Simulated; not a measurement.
# Layer-resolved density of states of 1T-VSe₂ under blue phosphorene

The density of states of 1T-VSe₂ under blue phosphorene, projected onto the atoms of each layer (RPBE+U-D3(BJ), 18 × 18 k-points in the plane). Symbols along the top name the layers, the dashed line is the Fermi level. The brightest or darkest 1 % of values share one colour.

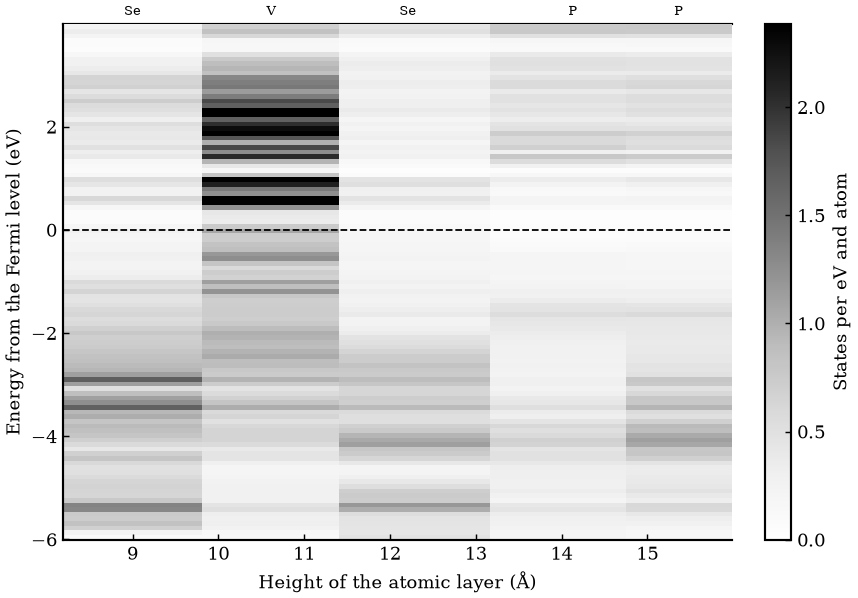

Within 1 eV of the Fermi level the V layer at 10.6 Å has the most states, 1.26 per eV and atom, and the P layer at 14.1 Å the fewest, 0.15. Only some of the empty bands were computed, so the map stops below the last of them and may lack states near its top. Both sheets share one cell in the plane, so at least one of them is strained.

Measured cost: 7.8 min on 4 threads of Arm Neoverse V2, shared host (SCF, bands and DOS, RPBE+U-D3(BJ), spin-polarised, VP2Se2, 5 atoms, k-mesh 18×18×1, cutoff 420 eV).
